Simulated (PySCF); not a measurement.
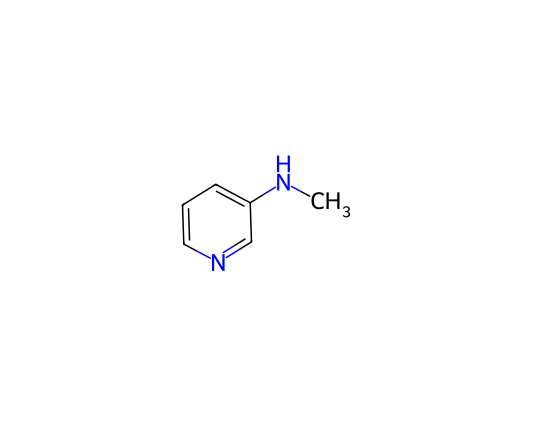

Figure made from data computed with PySCF.

A structural formula.

Q: Give its SMILES.

A: CNc1cccnc1

Q: What is the molecular formula?

A: C6H8N2.

Timing: the PBE0-D3(BJ)/def2-SVP geometry optimisation behind this (16 atoms in its input) needed 64 s on one thread (processor not recorded).
